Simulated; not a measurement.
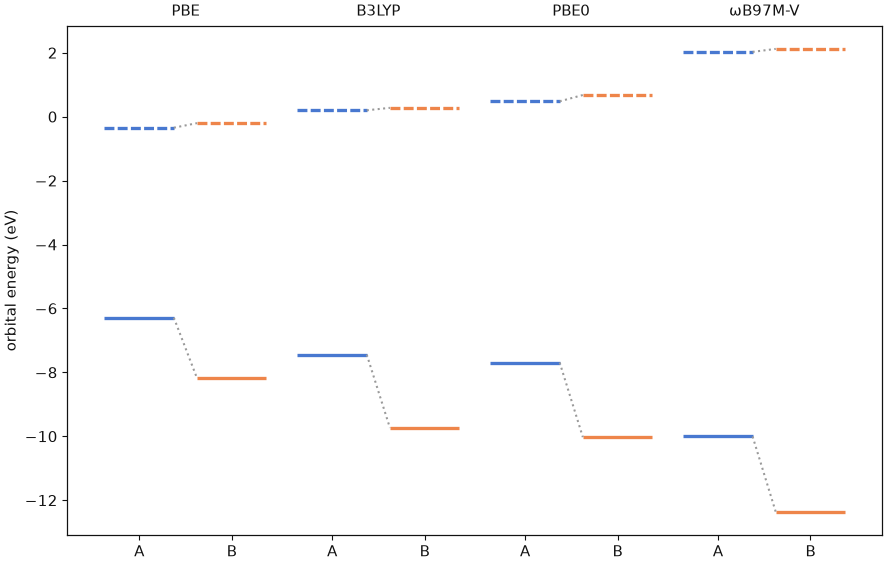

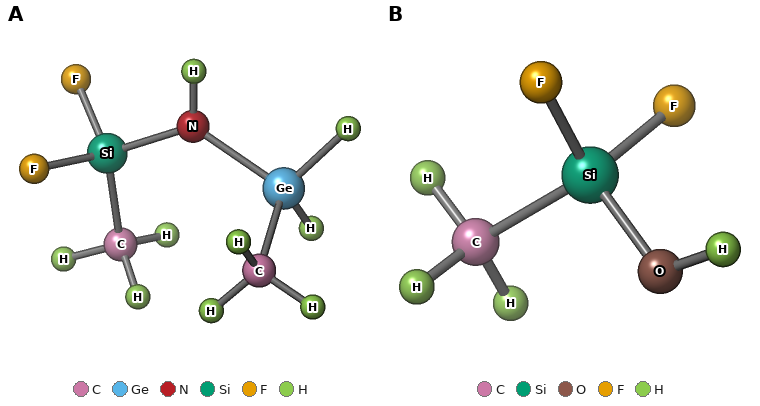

One change: A, C₂H₉F₂GeNSi (SMILES [CH3][GeH2][NH][Si](C)(F)F), becomes B, CH₄F₂OSi (SMILES C[Si](O)(F)F). CH₆GeN (bound through N) on Si is replaced by OH. HOMO (solid) and LUMO (dashed) computed in def2-TZVPP at PBE0-D4/def2-TZVP geometries, both minima by their frequencies, gas phase. Empty levels above zero depend strongly on the basis.

Question: What does the change do to HOMO and LUMO?

Answer: PBE: the HOMO falls by 1.89 eV, the LUMO rises by 0.14 eV, and the separation goes from 5.95 to 7.98 eV. B3LYP: the HOMO falls by 2.29 eV, the LUMO rises by 0.08 eV, and the separation goes from 7.65 to 10.01 eV. PBE0: the HOMO falls by 2.33 eV, the LUMO rises by 0.20 eV, and the separation goes from 8.17 to 10.70 eV. ωB97M-V: the HOMO falls by 2.36 eV, the LUMO rises by 0.09 eV, and the separation goes from 12.03 to 14.49 eV.

Question: Do the functionals agree on the effect?

Answer: They agree on the direction for both levels; the HOMO shift lies between −2.36 and −1.89 eV and the LUMO shift between 0.08 and 0.20 eV, while the separations themselves differ by up to 6.5 eV between functionals.

Note: one conformer of each flexible molecule.
